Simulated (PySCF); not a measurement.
# Geometry relaxation of CH5N

System: CH5N (methylamine).
Method: PBE0-D3(BJ)/def2-SVP geometry optimisation, gas phase (PySCF 2.14.0).

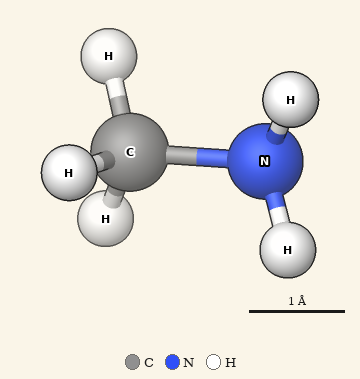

*The input geometry (ball-and-stick view, seen at a tilt).*

Bond lengths as drawn: C–H 1.09 to 1.10 Å, C–N 1.45 Å and H–N 1.01 Å.

Input file:
```
{"job": {"xc": "PBE0", "basis": "def2-SVP", "d3": "d3bj", "grid": 1, "kind": "geom"}, "charge": 0, "multiplicity": 1}
C     -0.563901     0.096039    -0.035925
N      0.857006    -0.072462    -0.285417
H     -1.113385    -0.590304    -0.679332
H     -0.843706     1.114906    -0.301729
H     -0.868422    -0.086250     1.005005
H      1.146197    -1.016771    -0.051631
H      1.392880     0.564651     0.294874
```

The first line tells a small driver script what to run in PySCF; the rest is the geometry in Å.

Launched with:
```bash
OMP_NUM_THREADS=1 python <driver script> task.json out
```

Output:
```
step   0  E = -95.66826231  max force = 0.016325
step   1  E = -95.66883564  max force = 0.002293
step   2  E = -95.66884435  max force = 0.000113
optimisation converged
```

Trajectory as extended XYZ (Å, eV, eV/Å), 3 frames, from step=0 to step=2:
```
7
Properties=species:S:1:pos:R:3:forces:R:3 step=0 energy=-2603.26602
C    -0.5639    0.0960   -0.0359    0.8395  -0.1442   0.0504
N     0.8570   -0.0725   -0.2854   -0.2033   0.0792  -0.2030
H    -1.1134   -0.5903   -0.6793   -0.3407  -0.1632  -0.2041
H    -0.8437    1.1149   -0.3017   -0.2664   0.3225  -0.0961
H    -0.8684   -0.0862    1.0050   -0.2611  -0.0182   0.2670
H     1.1462   -1.0168   -0.0516    0.1105  -0.0477   0.0903
H     1.3929    0.5646    0.2949    0.1215  -0.0285   0.0955
7
Properties=species:S:1:pos:R:3:forces:R:3 step=1 energy=-2603.28162
C    -0.5502    0.0926   -0.0375   -0.1179   0.0201   0.0091
N     0.8627   -0.0702   -0.2882    0.1105  -0.0212   0.0153
H    -1.1267   -0.5893   -0.6855    0.0245   0.0335   0.0259
H    -0.8622    1.1160   -0.3071    0.0097  -0.0484   0.0078
H    -0.8898   -0.0862    1.0062    0.0117   0.0037  -0.0300
H     1.1635   -1.0126   -0.0458   -0.0161   0.0259  -0.0099
H     1.4061    0.5569    0.3022   -0.0224  -0.0136  -0.0182
7
Properties=species:S:1:pos:R:3:forces:R:3 step=2 energy=-2603.28185
C    -0.5513    0.0920   -0.0388    0.0008   0.0020   0.0015
N     0.8651   -0.0688   -0.2862   -0.0058   0.0017  -0.0052
H    -1.1239   -0.5898   -0.6879    0.0039   0.0018   0.0011
H    -0.8639    1.1135   -0.3090    0.0012  -0.0042  -0.0001
H    -0.8914   -0.0878    1.0034   -0.0008  -0.0004  -0.0019
H     1.1647   -1.0106   -0.0435    0.0003  -0.0016   0.0020
H     1.4040    0.5588    0.3066    0.0005   0.0007   0.0027
```

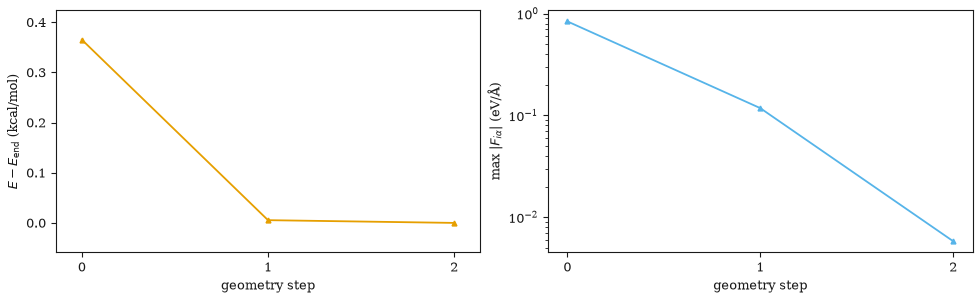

*Progress of the relaxation, step by step (steps are counted from 0).*

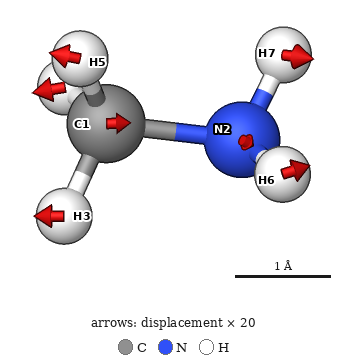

*The starting structure with the displacements as red arrows, magnified 20 times (ball-and-stick view, seen at a tilt). The two geometries are laid on each other by the best rigid fit.*

The largest moves after the best rigid fit, 0.018 Å, are those of H4 and H7. Largest moves by element: H 0.018 Å, C 0.013 Å, N 0.009 Å. Distances before and after: C1–H3 1.089 → 1.102 Å, C1–H5 1.100 → 1.111 Å, C1–N2 1.452 → 1.447 Å. Among the angles that change: H3–C1–H4 108.4° → 106.4°. The energy falls by 0.37 kcal/mol in 2 geometry steps. Largest force component: 0.84 eV/Å at the start, 0.0058 eV/Å at the end. (Atoms are counted from 1 in the order of the input.)

Results in brief:

| quantity | value |
| --- | --- |
| outcome | converged |
| total energy | −95.668844 hartree |
| dipole moment | 1.35 D |
| point group | Cs |
| hardware | 1 CPU thread, shared host |
| wall time | 3.4 s |
| peak memory | 0.27 GiB |

Hardware: one thread of Intel Xeon Platinum 8488C. The machine was shared with other jobs.
